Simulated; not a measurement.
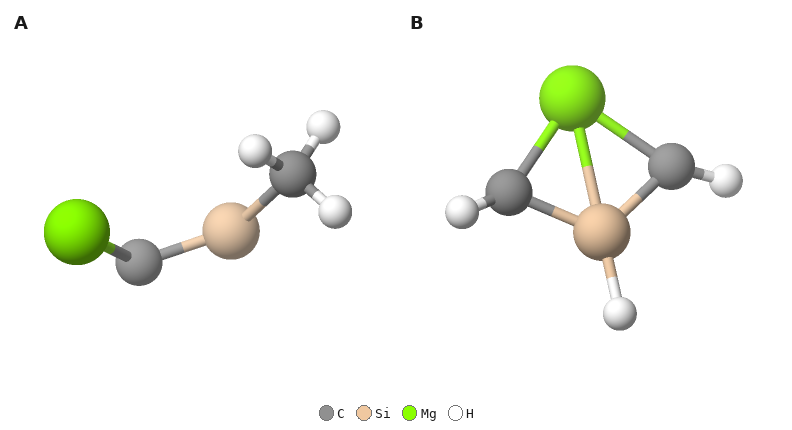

2 stationary structures of one formula. The species has charge −1 and is a spin singlet. Geometries: PBE-D4/def2-SVPD. Electronic energies: PBE-D4/def2-SVPD, without zero-point energy. No frequency run is at hand to confirm each as a minimum. Each is one conformer, not always the lowest.

Rank them by energy, lowest first.

A is lowest; B lies 37.6 kJ/mol above it.

Of two timed runs behind this (inputs of 7 atoms), the shorter took 25 s of wall time and the longer 30 s, on 2 threads of Intel Xeon Platinum 8259CL. The hosts were shared, and the program was a development build.
